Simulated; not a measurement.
# Calculations on CH7ClGe

Part 1: Relaxation

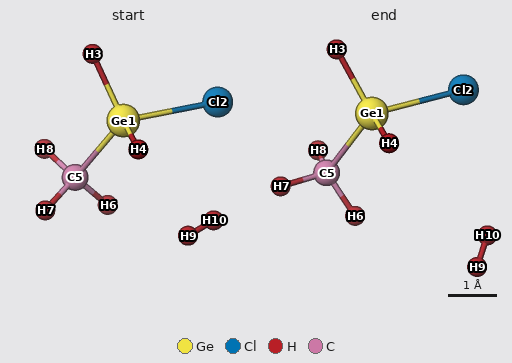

The structure of CH$_{7}$ClGe before (left) and after (right) a relaxation, at one scale.

The picture is a ball-and-stick view, seen at a tilt.

The run was meant to prepare an end point of a later path (reaction) calculation, from a guessed geometry; whether the relaxed structure still is that end point isn't judged here.

These are results of an electronic-structure code, RKS B3LYP-D4/def2-mTZVP, not measurements. (no spin polarisation; force threshold 0.03 eV/Å; at most 50 steps)

### Describe what moved and what it gained.

H9 moves most after the best rigid fit: 0.96 Å. By element the largest moves are H 0.96 Å, Cl 0.33 Å, Ge 0.21 Å, C 0.14 Å. Near-neighbour distances that change, for instance: H9–H10 0.707 → 0.742 Å, Ge1–Cl2 2.214 → 2.197 Å, Ge1–C5 1.963 → 1.955 Å. Among other motions, groups turn about Ge1–C5 by about 35°. After 11 accepted moves (12 points after the start) the energy has fallen by 19.4 kJ/mol. Largest force component: 1.2 eV/Å at the start, 0.0013 eV/Å at the end. The line search rejected the trial step at point 8 of the run, counted from 0. The forces were under the threshold at step 7 (counted from 0), but the run went on from there.

Limits of the set-up: the start holds two separate molecules, 2.4 Å apart at their closest, whose relative position is a soft coordinate.

Part 2: Relaxation

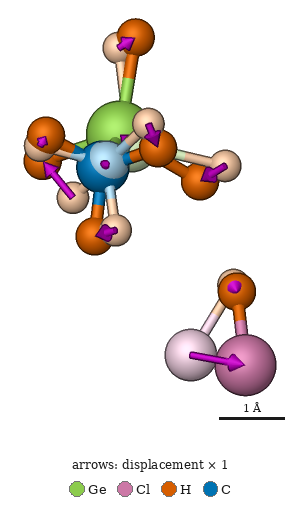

A relaxation of CH7ClGe. The starting structure is drawn faded, the final one solid; purple arrows show the displacements, at their true length. The two geometries are superimposed by the best rigid fit.

A ball-and-stick model, seen from a free direction.

The run was meant to prepare an end point of a later path (reaction) calculation, from a guessed geometry; whether the relaxed structure still is that end point isn't judged here.

Computed with RKS B3LYP-D4/def2-mTZVP. (no spin polarisation; force threshold 0.03 eV/Å; at most 50 steps)

What happened in the run?

Answer. Over 21 accepted moves (25 points after the start) the energy falls by 0.102 eV. The largest force component goes from 0.71 to 0.019 eV/Å. The line search rejected the trial steps at points 3, 8, 10, 20 of the run, counted from 0. The forces were under the threshold at step 9 (counted from 0), but the run went on from there. The Cl atom moves most after the best rigid fit: 0.99 Å. By element the largest moves are Cl 0.99 Å, H 0.74 Å, Ge 0.23 Å, C 0.13 Å. Near-neighbour distances that change, for instance: Cl–Ge 3.431 → 4.155 Å, Cl–H 1.338 → 1.304 Å, Ge–H 1.536 → 1.540 Å. The run took 69 s on 2 threads of Arm Neoverse V1 (shared host), peak memory 0.21 GiB.

Part 3: Path

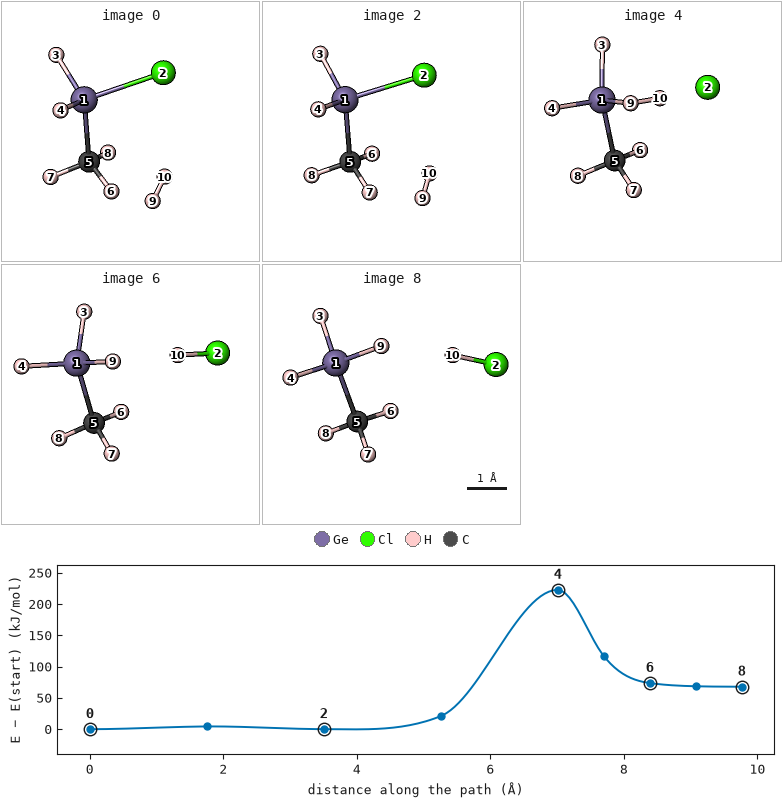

NEB run on CH$_{7}$ClGe, made up at the start of CH5ClGe and H$_{2}$. Images are numbered from 0 (start) to 8 (end). A ball-and-stick model, seen from a free direction.

The calculation used RKS B3LYP-D4/def2-mTZVP. Set-up: 7 movable images; climbing image; force threshold 0.03 eV/Å; iteration limit 60; starting path through a guess of the saddle point.

> Describe the mechanism and the energy profile.

The path has more than one stage, and so few images may leave a stage unresolved. Breaking: Ge1–Cl2 (2.20 → 2.75 at the top → 4.15 Å), H9–H10 (0.74 → 0.86 at the top → 1.93 Å). Forming: Cl2–H10 (3.15 → 1.83 at the top → 1.30 Å), Ge1–H9 (3.88 → 1.88 at the top → 1.55 Å). Forward barrier 222.8 kJ/mol, backward barrier 154.8 kJ/mol, with image 4 at the top; the reaction energy is +68.0 kJ/mol. The band converged in 34 iterations. The largest component of the band force went from 3.8 to 0.017 eV/Å. The climbing image converged on the top of the path. Its vibrational analysis gives one imaginary mode (907i cm⁻¹), as a transition state must have.

Limits of the set-up: the start holds two separate molecules, 3.0 Å apart at their closest, whose relative position is a soft coordinate.
